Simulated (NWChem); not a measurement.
# Single-point calculation, with input and output: CH₆B₂O (part 1 of 2)

CH₆B₂O, SMILES BB(C)O, computed with CCSD(T)/def2-SVP, RHF (NWChem 7.3.0).

The geometry comes from this level: PBE0-D4/def2-TZVP.

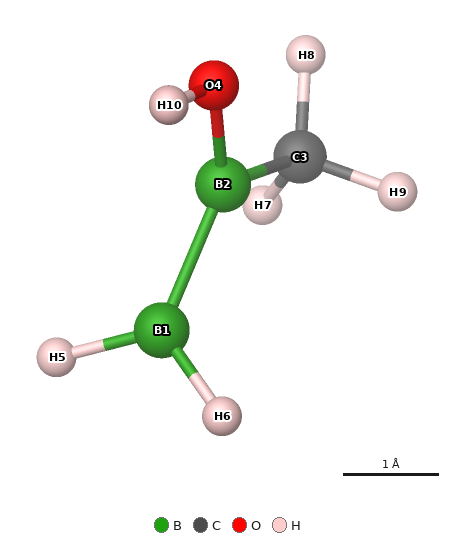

*The structure as given in the input (ball-and-stick view, seen at a tilt; atoms are numbered from 1 in the order of the input).*

Bond lengths as drawn: B–B 1.68 Å, B–C 1.58 Å, B–H 1.20 Å, B–O 1.37 Å, C–H 1.09 to 1.10 Å and H–O 0.96 Å.

### Summary

```csv
quantity,value
outcome,converged
total energy,−166.045084 hartree
SCF energy,−165.489022 hartree
MP2 energy,−165.983739 hartree
CCSD energy,−166.031285 hartree
correlation energy,−0.556062 hartree
(T) correction,−0.013799 hartree
basis functions,86
HOMO of the SCF reference,−11.01 eV
LUMO of the SCF reference,1.86 eV
hardware,"1 thread of Intel Xeon (Sapphire Rapids), 16 GiB of memory available, shared host"
wall time,1.8 min
peak memory,0.24 GiB
```

### Input
```
start calc
memory stack 880 mb heap 220 mb global 1100 mb
charge 0
geometry units bohr noautosym nocenter noautoz
B  -2.18716902  1.56242556 -1.17559862
B   0.54688674  0.08673843 -0.51211578
C   0.71299367 -1.57735440  1.95057531
O   2.70722165  0.22260974 -1.92355222
H  -3.79910540  0.58978352 -2.44190410
H  -2.72196151  3.58840094 -0.30651358
H  -1.03273533 -2.59081452  2.39220430
H   2.26842724 -2.93379981  1.84380578
H   1.08224615 -0.32975721  3.56534628
H   2.58004308  1.28463582 -3.38695613
end
basis spherical bse
* library def2-SVP
end
scf
thresh 1e-08
maxiter 80
end
ccsd
freeze core 4
maxiter 60
end
task ccsd(t) energy
```

Run as:
```bash
nwchem calc.nw > calc.out
```

### Log
```
Northwest Computational Chemistry Package (NWChem) 7.3.0
             --------------------------------------------------------

           Job information
           ---------------

    nwchem branch   = 7.3.0
    use scalapack   = T
    input           = calc.nw
    prefix          = calc.
    data base       = ./calc.db
    status          = startup
    nproc           =        1

           Memory information
           ------------------

    heap     =     28835838 doubles =      220.0 Mbytes
    stack    =    115343355 doubles =      880.0 Mbytes
    global   =    144179200 doubles =     1100.0 Mbytes (distinct from heap & stack)
    total    =    288358393 doubles =     2200.0 Mbytes
    verify   = yes
    hardfail = no

           Directory information
           ---------------------

  0 permanent = .
  0 scratch   = .

                                NWChem Input Module
                                -------------------

                             Geometry "geometry" -> ""
                             -------------------------

 Output coordinates in a.u. (scale by  1.000000000 to convert to a.u.)

  No.       Tag          Charge          X              Y              Z
 ---- ---------------- ---------- -------------- -------------- --------------
    1 B                    5.0000    -2.18716902     1.56242556    -1.17559862
    2 B                    5.0000     0.54688674     0.08673843    -0.51211578
    3 C                    6.0000     0.71299367    -1.57735440     1.95057531
    4 O                    8.0000     2.70722165     0.22260974    -1.92355222
    5 H                    1.0000    -3.79910540     0.58978352    -2.44190410
    6 H                    1.0000    -2.72196151     3.58840094    -0.30651358
    7 H                    1.0000    -1.03273533    -2.59081452     2.39220430
    8 H                    1.0000     2.26842724    -2.93379981     1.84380578
    9 H                    1.0000     1.08224615    -0.32975721     3.56534628
   10 H                    1.0000     2.58004308     1.28463582    -3.38695613

      Atomic Mass
      -----------

      B                 11.009310
      C                 12.000000
      O                 15.994910
      H                  1.007825

 Effective nuclear repulsion energy (a.u.)      97.1425843700

            Nuclear Dipole moment (a.u.)
            ----------------------------
        X                 Y               Z
 ---------------- ---------------- ----------------
    16.1112380500     0.1710202100   -10.4575553500

            XYZ format geometry
            -------------------
    10
 geometry
 B                    -1.15740009     0.82680006    -0.62210004
 B                     0.28940002     0.04590000    -0.27100002
 C                     0.37730003    -0.83470006     1.03220008
 O                     1.43260011     0.11780001    -1.01790007
 H                    -2.01040014     0.31210002    -1.29220009
 H                    -1.44040010     1.89890014    -0.16220001
 H                    -0.54650004    -1.37100010     1.26590009
 H                     1.20040009    -1.55250011     0.97570007
 H                     0.57270004    -0.17450001     1.88670014
 H                     1.36530010     0.67980005    -1.79230013

 ==============================================================================
                                internuclear distances
 ------------------------------------------------------------------------------
       center one      |      center two      | atomic units |       a.u.
 ------------------------------------------------------------------------------
    2 B                |   1 B                |     3.17694  |     3.17694
    3 C                |   2 B                |     2.97685  |     2.97685
    4 O                |   2 B                |     2.58412  |     2.58412
    5 H                |   1 B                |     2.26890  |     2.26890
    6 H                |   1 B                |     2.26845  |     2.26845
    7 H                |   3 C                |     2.06633  |     2.06633
    8 H                |   3 C                |     2.06657  |     2.06657
    9 H                |   3 C                |     2.07372  |     2.07372
   10 H                |   4 O                |     1.81263  |     1.81263
 ------------------------------------------------------------------------------
                         number of included internuclear distances:          9
 ==============================================================================

 ==============================================================================
                                 internuclear angles
 ------------------------------------------------------------------------------
        center 1       |       center 2       |       center 3       |  degrees
 ------------------------------------------------------------------------------
    2 B                |   1 B                |   5 H                |   121.93
    2 B                |   1 B                |   6 H                |   122.53
    5 H                |   1 B                |   6 H                |   115.42
    1 B                |   2 B                |   3 C                |   118.72
    1 B                |   2 B                |   4 O                |   125.52
    3 C                |   2 B                |   4 O                |   115.76
    2 B                |   3 C                |   7 H                |   113.82
    2 B                |   3 C                |   8 H                |   111.48
    2 B                |   3 C                |   9 H                |   108.53
    7 H                |   3 C                |   8 H                |   108.97
    7 H                |   3 C                |   9 H                |   106.21
    8 H                |   3 C                |   9 H                |   107.52
    2 B                |   4 O                |  10 H                |   114.40
 ------------------------------------------------------------------------------
                            number of included internuclear angles:         13
 ==============================================================================

 Summary of "ao basis" -> "" (spherical)
 ------------------------------------------------------------------------------
       Tag                 Description            Shells   Functions and Types
 ---------------- ------------------------------  ------  ---------------------
 *                          def2-SVP                  on all atoms

                      Basis "ao basis" -> "ao basis" (spherical)
                      -----
  [basis functions not shown]

 Summary of "ao basis" -> "ao basis" (spherical)
 ------------------------------------------------------------------------------
       Tag                 Description            Shells   Functions and Types
 ---------------- ------------------------------  ------  ---------------------
 B                          def2-SVP                 6       14   3s2p1d
 C                          def2-SVP                 6       14   3s2p1d
 O                          def2-SVP                 6       14   3s2p1d
 H                          def2-SVP                 3        5   2s1p

                                 NWChem SCF Module
                                 -----------------

  ao basis        = "ao basis"
  functions       =    86
  atoms           =    10
  closed shells   =    15
  open shells     =     0
  charge          =   0.00
  wavefunction    = RHF
  input vectors   = atomic
  output vectors  = ./calc.movecs
  use symmetry    = F
  symmetry adapt  = F

 Summary of "ao basis" -> "ao basis" (spherical)
 ------------------------------------------------------------------------------
       Tag                 Description            Shells   Functions and Types
 ---------------- ------------------------------  ------  ---------------------
 B                          def2-SVP                 6       14   3s2p1d
 C                          def2-SVP                 6       14   3s2p1d
 O                          def2-SVP                 6       14   3s2p1d
 H                          def2-SVP                 3        5   2s1p

 Forming initial guess at       0.0s

      Superposition of Atomic Density Guess
      -------------------------------------

 Sum of atomic energies:        -164.31962778

      Non-variational initial energy
      ------------------------------

 Total energy =    -166.243857
 1-e energy   =    -412.893324
 2-e energy   =     149.506882
 HOMO         =      -0.298440
 LUMO         =      -0.066974

 Starting SCF solution at       0.2s

 ----------------------------------------------
         Quadratically convergent ROHF

 Convergence threshold     :          1.000E-08
 Maximum no. of iterations :           80
 Final Fock-matrix accuracy:          1.000E-10
 ----------------------------------------------

              iter       energy          gnorm     gmax       time
             ----- ------------------- --------- --------- --------
                 1     -165.4177927710  9.84D-01  2.02D-01      0.7
                 2     -165.4789192146  3.41D-01  7.55D-02      1.5
                 3     -165.4889874130  1.60D-02  3.24D-03      2.7
                 4     -165.4890215398  9.12D-05  2.85D-05      4.8
                 5     -165.4890215415  2.56D-09  5.84D-10      8.6

       Final RHF  results
       ------------------

         Total SCF energy =   -165.489021541470
      One-electron energy =   -416.657364724922
      Two-electron energy =    154.025758813416
 Nuclear repulsion energy =     97.142584370036

        Time for solution =      8.4s

             Final eigenvalues
             -----------------

              1
    1  -20.5649
    2  -11.1944
    3   -7.6016
    4   -7.5961
    5   -1.3425
    6   -0.9327
    7   -0.7449
    8   -0.7035
    9   -0.5956
   10   -0.5600
   11   -0.5455
   12   -0.5188
   13   -0.5133
   14   -0.4847
   15   -0.4045
   16    0.0682
   17    0.1538
   18    0.1824
   19    0.2207
   20    0.2577
   21    0.2707
   22    0.2847
   23    0.3183
   24    0.3457
   25    0.3532

                       ROHF Final Molecular Orbital Analysis
                       -------------------------------------

 Vector    5  Occ=2.000000D+00  E=-1.342541D+00
              MO Center=  1.3D+00,  2.0D-01, -1.1D+00, r^2= 5.3D-01
   Bfn.  Coefficient  Atom+Function         Bfn.  Coefficient  Atom+Function
  ----- ------------  ---------------      ----- ------------  ---------------
    44      0.557421   4 O  s                45      0.291503   4 O  s
    43      0.280844   4 O  s                82      0.189007  10 H  s

 Vector    6  Occ=2.000000D+00  E=-9.326514D-01
              MO Center=  3.9D-01, -7.7D-01,  9.6D-01, r^2= 1.3D+00
   Bfn.  Coefficient  Atom+Function         Bfn.  Coefficient  Atom+Function
  ----- ------------  ---------------      ----- ------------  ---------------
    30      0.448327   3 C  s                29     -0.237123   3 C  s
    77      0.179381   9 H  s                67      0.175814   7 H  s
    72      0.171810   8 H  s                16      0.164082   2 B  s

 Vector    7  Occ=2.000000D+00  E=-7.448724D-01
              MO Center=  1.1D+00,  1.1D-01, -8.0D-01, r^2= 1.8D+00
   Bfn.  Coefficient  Atom+Function         Bfn.  Coefficient  Atom+Function
  ----- ------------  ---------------      ----- ------------  ---------------
    48      0.376132   4 O  pz               82     -0.315032  10 H  s
    16      0.265507   2 B  s                46     -0.209455   4 O  px
    47     -0.179637   4 O  py               51      0.163665   4 O  pz

 Vector    8  Occ=2.000000D+00  E=-7.034980D-01
              MO Center= -7.1D-01,  6.4D-01, -6.1D-01, r^2= 2.4D+00
   Bfn.  Coefficient  Atom+Function         Bfn.  Coefficient  Atom+Function
  ----- ------------  ---------------      ----- ------------  ---------------
     2      0.406917   1 B  s                 1      0.210201   1 B  s
    57      0.189187   5 H  s                62      0.188664   6 H  s
    18      0.167588   2 B  px

 Vector    9  Occ=2.000000D+00  E=-5.955568D-01
              MO Center=  6.6D-01,  3.1D-01, -8.8D-01, r^2= 2.9D+00
   Bfn.  Coefficient  Atom+Function         Bfn.  Coefficient  Atom+Function
  ----- ------------  ---------------      ----- ------------  ---------------
    46      0.423731   4 O  px               49      0.277087   4 O  px
    47     -0.220037   4 O  py               45      0.196750   4 O  s
     2      0.154179   1 B  s

 Vector   10  Occ=2.000000D+00  E=-5.600418D-01
              MO Center=  6.8D-01, -2.8D-01,  2.2D-01, r^2= 2.9D+00
   Bfn.  Coefficient  Atom+Function         Bfn.  Coefficient  Atom+Function
  ----- ------------  ---------------      ----- ------------  ---------------
    47      0.274427   4 O  py               33      0.264487   3 C  py
    77      0.241160   9 H  s                50      0.204290   4 O  py
    48      0.195122   4 O  pz               67     -0.154282   7 H  s

 Vector   11  Occ=2.000000D+00  E=-5.454581D-01
              MO Center=  3.8D-01, -6.6D-01,  5.6D-01, r^2= 2.8D+00
   Bfn.  Coefficient  Atom+Function         Bfn.  Coefficient  Atom+Function
  ----- ------------  ---------------      ----- ------------  ---------------
    32      0.323271   3 C  px               72      0.304781   8 H  s
    35      0.166446   3 C  px               67     -0.167150   7 H  s
    46     -0.165786   4 O  px

 Vector   12  Occ=2.000000D+00  E=-5.187514D-01
              MO Center=  4.1D-01, -4.7D-01,  2.9D-01, r^2= 2.9D+00
   Bfn.  Coefficient  Atom+Function         Bfn.  Coefficient  Atom+Function
  ----- ------------  ---------------      ----- ------------  ---------------
    67      0.297708   7 H  s                48      0.262351   4 O  pz
    33     -0.232896   3 C  py               47      0.229466   4 O  py
    32     -0.211458   3 C  px               51      0.182188   4 O  pz
    50      0.181130   4 O  py
```
